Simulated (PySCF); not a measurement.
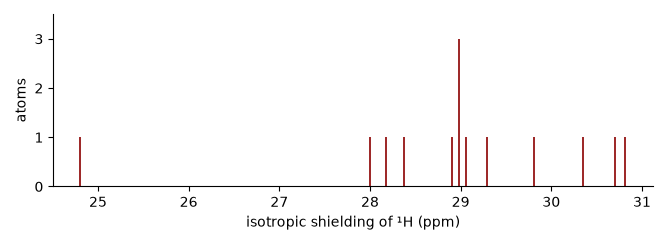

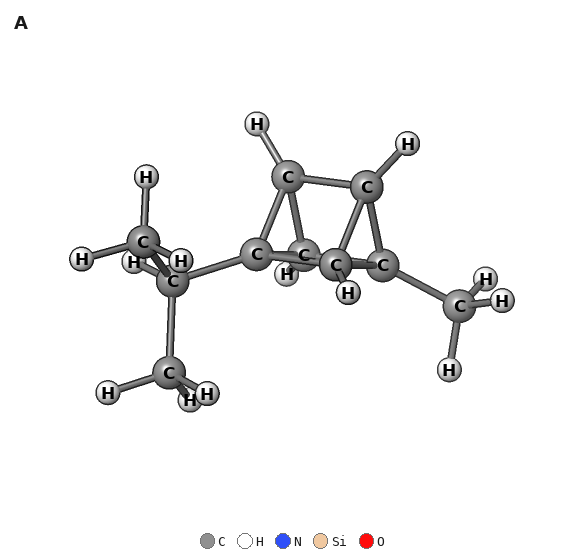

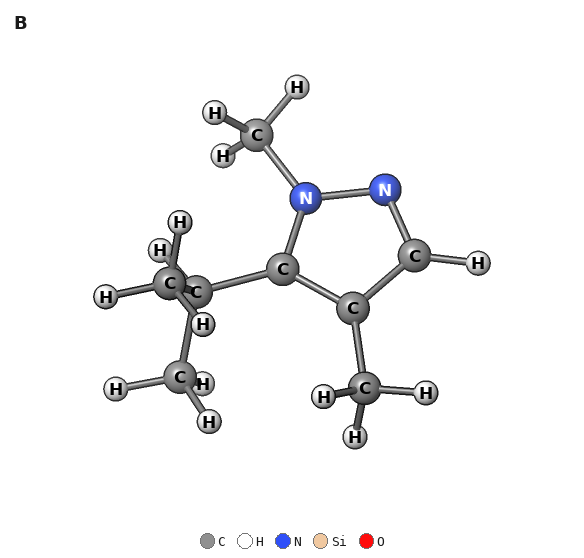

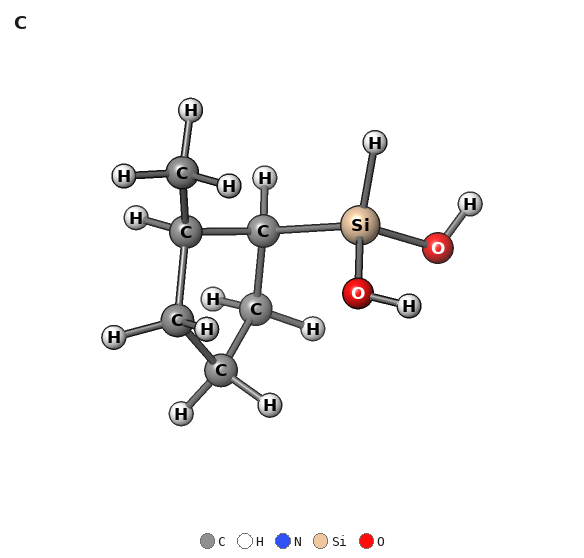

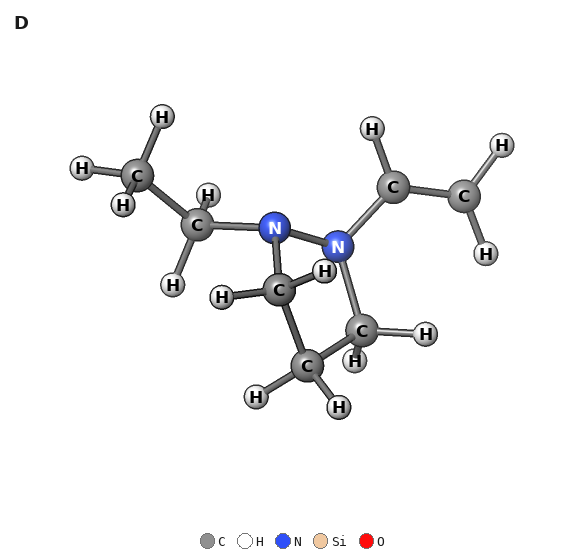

The sticks are computed shieldings of one of the molecules, for one fixed geometry (GFN2-xTB) with near-equal lines merged to their mean. Low shielding means a high chemical shift. Method: GIAO PBE0/pcSseg-1 NMR shielding, non-relativistic, gas phase (PySCF 2.14.0).

### Match the spectrum to a structure.

D, `C=CN1CCCN1CC`. Its 14 H atoms give lines at 24.81, 28.00, 28.18, 28.37, 28.91, 28.98 (3 atoms), 29.06, 29.29, 29.81, 30.35, 30.70, 30.82 ppm.

Time and hardware: 4 timed runs behind this (PBE0/pcSseg-1 NMR shielding; inputs of 23 to 24 atoms) took 42 to 84 s of wall time each, on one thread (processor not recorded).
